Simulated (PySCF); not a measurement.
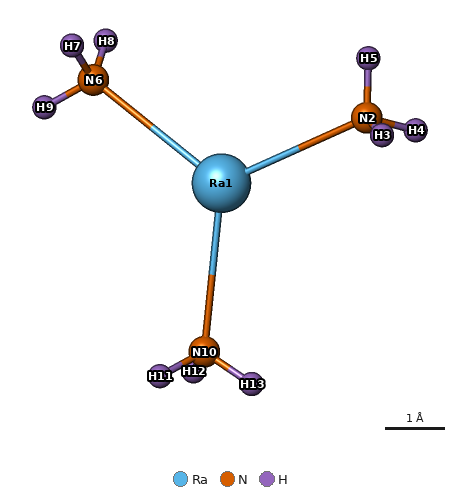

**Figure 1.** The input geometry (ball-and-stick view, seen at a tilt; atoms are numbered from 1 in the order of the input). Sticks mark near contacts. Bond lengths as drawn: H–N 1.03 Å and N–Ra 2.93 Å.

Single-point calculation of RaN₃H₉ (charge +2)

System: RaN₃H₉, charge +2.
Method: RKS BP86, Ra CRENBL with ECP78, N def2-SVP, H def2-SVP; non-relativistic Hamiltonian with a scalar-relativistic core potential; density fitting (PySCF 2.14.0).

### The input
```python
mol = gto.M(atom='''
Ra     0.00000    -0.00000     0.00000
N      2.93192    -0.00025     0.00000
H      3.37357    -0.46417     0.80359
H      3.37357    -0.46417    -0.80359
H      3.37221     0.92821    -0.00000
N     -1.46574     2.53924     0.00000
H     -1.28481     3.15368     0.80359
H     -1.28481     3.15368    -0.80359
H     -2.48996     2.45632     0.00000
N     -1.46617    -2.53899    -0.00000
H     -2.08877    -2.68952     0.80359
H     -2.08877    -2.68952    -0.80359
H     -0.88226    -3.38452     0.00000''',
    basis={'Ra': 'CRENBL', 'N': 'def2-SVP', 'H': 'def2-SVP'},
    ecp={'Ra': 'CRENBL'},
    charge=2, spin=0)
mf = dft.RKS(mol, xc='B88,P86')
mf.grids.atom_grid = (75, 302)  # f atoms: at least (60, 302), unpruned
mf = mf.density_fit()  # Ra AutoAux, N def2-universal-JKFIT, H def2-universal-JKFIT
mf.conv_tol = 1e-08; mf.max_cycle = 55
mf.kernel(dm0)
```

The script is an equivalent of the set-up of the self-consistent field. The run itself was carried out by a driver, which started from the orbitals of the step before it where there was one and computed the further properties.

Run as:
```bash
OMP_NUM_THREADS=2 python <driver script>
```

### The program's output
```
init E= -193.276136313259
  HOMO = -0.562588065967467  LUMO = -0.342045447991236  gap/eV = 6.00127
cycle= 1 E= -193.278119506623  delta_E= -0.00198  |g|= 0.0143  |ddm|= 1.15
  HOMO = -0.567096574034638  LUMO = -0.340839723607795  gap/eV = 6.15676
cycle= 2 E= -193.27804246212  delta_E= 7.7e-05  |g|= 0.0251  |ddm|= 0.202
  HOMO = -0.565144215270262  LUMO = -0.341115932061149  gap/eV = 6.09612
cycle= 3 E= -193.278188295246  delta_E= -0.000146  |g|= 0.0018  |ddm|= 0.0756
  HOMO = -0.565242791432326  LUMO = -0.341490756771575  gap/eV = 6.08860
cycle= 4 E= -193.27818966088  delta_E= -1.37e-06  |g|= 0.000405  |ddm|= 0.0185
  HOMO = -0.565183950892995  LUMO = -0.341452717642287  gap/eV = 6.08804
cycle= 5 E= -193.27818969947  delta_E= -3.86e-08  |g|= 2.81e-05  |ddm|= 0.00104
  HOMO = -0.565182951287853  LUMO = -0.341450368038172  gap/eV = 6.08807
cycle= 6 E= -193.278189699661  delta_E= -1.91e-10  |g|= 3.2e-06  |ddm|= 7.54e-05
  HOMO = -0.565183347453713  LUMO = -0.341450424889679  gap/eV = 6.08808
Extra cycle  E= -193.278189699661  delta_E= 4.55e-13  |g|= 3.04e-06  |ddm|= 3.22e-05
converged SCF energy = -193.278189699661
```

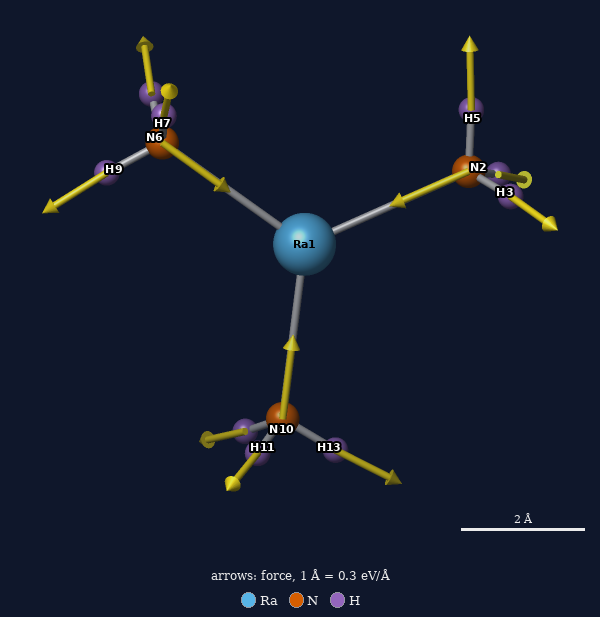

**Figure 2.** Forces on the atoms as yellow arrows (ball-and-stick view, seen at a tilt; atoms are numbered from 1 in the order of the input). The largest act on all 3 N atoms (0.43 eV/Å); all 9 H atoms (0.38 eV/Å). The geometry is not a stationary point of this energy.

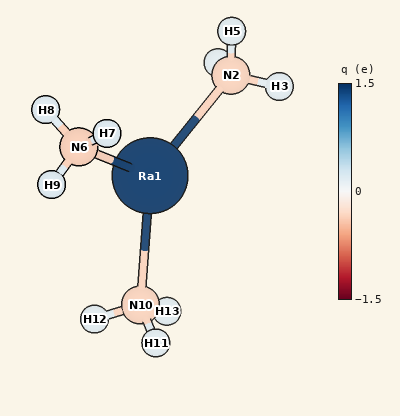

**Figure 3.** Mulliken charges, as the colour of each atom (ball-and-stick view, seen at an oblique angle; atoms are numbered from 1 in the order of the input). By element: Ra +1.46, N −0.35 and H +0.18 e.

### Key numbers

```tsv
quantity	value
outcome	converged
total energy	−193.278190 hartree
HOMO	−15.38 eV
LUMO	−9.29 eV
largest force (length of the vector)	0.427 eV/Å
hardware	2 threads of Arm Neoverse N1, 24 GiB of memory available, shared host
wall time	11 s (CPU time 22 s)
peak memory	3 GiB
```
